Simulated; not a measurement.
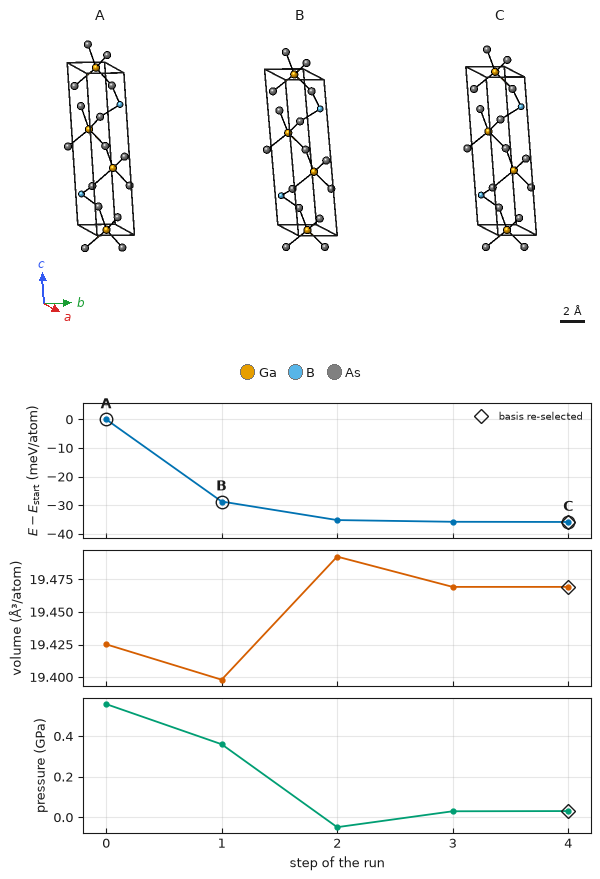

Frames of a relaxation of crystalline Ga₃B₂As₅ (a generated structure, set up in P1) (coarse preliminary run), marked on the history of the run. A ball-and-stick model of the cell of the calculation, seen slightly off an axis.

Level of theory: DFT PBE, scalar-relativistic, plane waves, PAW.

Input file:
```yaml
crystal:
  lattice:
    - [-0.074801831, -3.7510448984, -0.0334518269]
    - [3.7124652142, 0.074801831, 0.0160156158]
    - [-1.7601810546, 1.9606251565, 13.9648601719]
  atoms:
    - { symbol: Ga, position: [0.7106165503, 0.6872197686, 0.3951119296] }
    - { symbol: Ga, position: [0.3124390871, 0.3117047485, 0.6086385294] }
    - { symbol: Ga, position: [0.5121809917, 0.5067435796, 1.0014141471] }
    - { symbol: B, position: [0.895739267, 0.8946890132, 0.798307449] }
    - { symbol: B, position: [0.1014474477, 0.1025338355, 0.1960518965] }
    - { symbol: As, position: [0.2443924072, 0.7509451314, 0.4999014503] }
    - { symbol: As, position: [0.8389188813, 0.369534806, 0.7205287809] }
    - { symbol: As, position: [0.4413566552, 0.9325840123, 0.8851597099] }
    - { symbol: As, position: [0.0561332894, 0.5551377999, 0.1145068394] }
    - { symbol: As, position: [0.636775423, 0.1389073049, 0.280379268] }
basis:
  ecutwfc: 420
kpoints:
  mp_grid: { grid: [4, 4, 4] }
hamiltonian:
  xc: pbe
scf:
  occupations: { method: gaussian, width: 0.1 }
  lower_state_search: "off"
output:
  forces: true
  stress: true
  eigenvalues: true
relax:
  adjacent_minimum: "off"
  f_tol: 0.025
  max_steps: 60
  cell: { stress_tol: 0.25 }
```

Launched with:
```bash
dft run input.yaml --threads 4 --pin off --max-ram 8192MiB --backend cpu --events-out ev --progress --plain --runs-dir out
```

### Describe the path.

The largest moves relative to the cell, 0.099 Å, are those of Ga1 and B4. B4 goes along [1 1 1]. Largest moves by element: B 0.099 Å, Ga 0.098 Å, As 0.093 Å. Cell: a 3.752 → 3.781 Å (+0.8 %), b 3.713 → 3.780 Å (+1.8 %), c 14.211 → 13.883 Å (−2.3 %), α 96.7° → 97.8°, β 98.3° → 97.8°, γ 92.3° → 90.0°. Volume +0.2 %. Some distances before and after: Ga2–As7 2.549 → 2.432 Å, Ga1–As6 2.303 → 2.417 Å, Ga2–As7 (another image) 2.336 → 2.431 Å, Ga3–As8 2.520 → 2.428 Å. Bond angles that change, for instance: As8–Ga3–As9 118.5° → 113.2°, Ga3–As8–B4 113.7° → 108.8°, Ga3–As8–Ga3 97.7° → 102.3°. The space group (tolerance 0.01 Å) goes from P1 (No. 1) to I-4m2 (No. 119). Over 3 accepted moves (4 points after the start) the energy falls by 35.8 meV per atom. The largest force component goes from 1.3 to 0.0053 eV/Å. The pressure goes from 0.56 to 0.03 GPa. The SCF was repeated once at an unchanged geometry on a basis and grid sized afresh for the cell, which shifted the energy by 0.1 meV per atom at most. Energy changes below include the shifts from bases selected anew. From step 0 to 1: As7 moves most (0.12 Å), volume −0.1 %, energy −28.7 meV per atom. From step 1 to 4: B4 moves most (0.05 Å), volume +0.4 %, energy −7.1 meV per atom.

```json
{"step": "0", "E − E(0), meV/atom": "0.00", "largest force component, eV/Å": "1.2826", "pressure, GPa": "0.56", "volume, Å³/atom": "19.425", "note": ""}
{"step": "1", "E − E(0), meV/atom": "-28.68", "largest force component, eV/Å": "0.3132", "pressure, GPa": "0.36", "volume, Å³/atom": "19.398", "note": ""}
{"step": "2", "E − E(0), meV/atom": "-35.15", "largest force component, eV/Å": "0.1595", "pressure, GPa": "-0.05", "volume, Å³/atom": "19.492", "note": ""}
{"step": "3", "E − E(0), meV/atom": "-35.75", "largest force component, eV/Å": "0.0053", "pressure, GPa": "0.03", "volume, Å³/atom": "19.469", "note": ""}
{"step": "4", "E − E(0), meV/atom": "-35.82", "largest force component, eV/Å": "0.0053", "pressure, GPa": "0.03", "volume, Å³/atom": "19.469", "note": "same geometry, new basis"}
```

Time and hardware: the PBE cell relaxation behind this (10 atoms in its input) needed 32 s of wall time on 4 threads of Intel Xeon 6975P-C (Granite Rapids), with a peak memory of 0.88 GiB. The host was shared, and the program was a development build.
